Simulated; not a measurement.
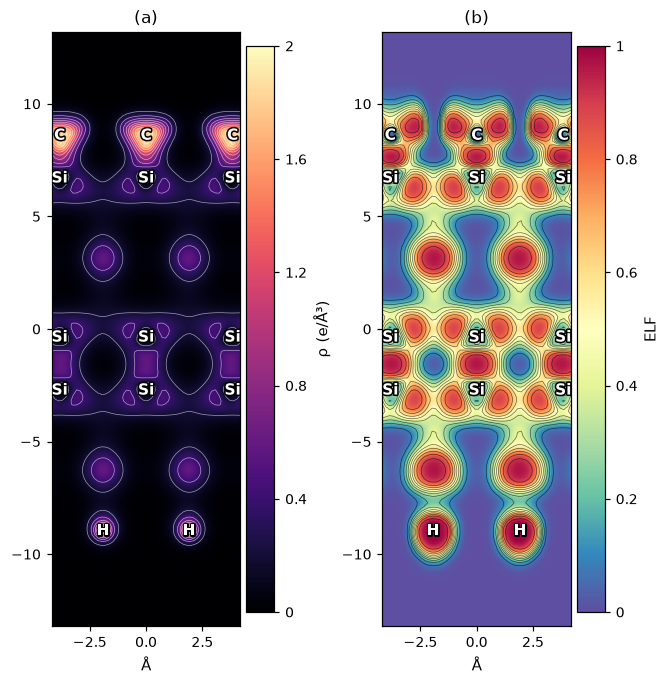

Figure. Si$_{5}$H$_{3}$C (slab). (a) valence pseudo-density; (b) electron localisation function on the (110) plane of the calculation cell, a cut from vacuum to vacuum.

Method: DFT HSE06, scalar-relativistic, plane waves, PAW.

Core electrons are frozen (PAW), and the valence fields are smoothed inside the atomic spheres.

```cif
data_structure
_symmetry_space_group_name_H-M 'P 1'
_symmetry_Int_Tables_number 1
_cell_length_a 3.8403
_cell_length_b 3.8403
_cell_length_c 31.8463
_cell_angle_alpha 90.000
_cell_angle_beta 90.000
_cell_angle_gamma 60.000
_cell_volume 406.74
loop_
_atom_site_label
_atom_site_type_symbol
_atom_site_fract_x
_atom_site_fract_y
_atom_site_fract_z
_atom_site_occupancy
Si1 Si 0.33333 0.33333 0.29041 1
Si2 Si 0.66667 0.66667 0.31546 1
Si3 Si 0.66667 0.66667 0.38927 1
Si4 Si 0.00000 0.00000 0.41394 1
Si5 Si 0.00000 0.00000 0.48785 1
Si6 Si 0.33333 0.33333 0.51253 1
Si7 Si 0.33333 0.33333 0.58644 1
Si8 Si 0.66667 0.66667 0.61111 1
Si9 Si 0.66667 0.66667 0.68494 1
Si10 Si 0.00000 0.00000 0.70969 1
C1 C 0.00000 0.00000 0.76933 1
H1 H 0.15243 0.69514 0.78171 1
H2 H 0.15243 0.15243 0.78171 1
H3 H 0.69514 0.15243 0.78171 1
C2 C 0.33333 0.33333 0.23036 1
H4 H 0.48538 0.02924 0.21785 1
H5 H 0.48538 0.48538 0.21785 1
H6 H 0.02924 0.48538 0.21785 1
```

> Read the bonding off the picture.

- The plane passes through Si, C and H nuclei.
- Atoms just off the plane (H, 0.5 Å away) can leave unmarked features too.
- Si–C (1.90 Å): ρ at the midpoint is about 0.91 e/Å³; the ELF peaks at about 0.95 between the atoms; a shared electron pair.
- Si–Si (2.35 Å): ρ at the midpoint is about 0.58 e/Å³; the ELF peaks at about 0.95 between the atoms; a shared electron pair.
- The density dies away to nearly zero in the vacuum.

> Metal or insulator at this level of theory?

It is gapped, with a Kohn–Sham gap of 1.4 eV on the k-point mesh (the band edges may lie off the mesh, which would make the gap smaller).

Run time: a run of the HSE06 relaxation behind this (18 atoms in its input) took 6.3 min (wall time) on 4 threads of Intel Xeon Platinum 8259CL (Skylake/Cascade Lake), with a peak memory of 6 GiB. Launch command: `dft run input.yaml --threads 4 --pin off --max-ram 10240MiB --backend cpu --events-out ev --progress --plain --runs-dir out`. The host was shared with other jobs. The program was a development build.
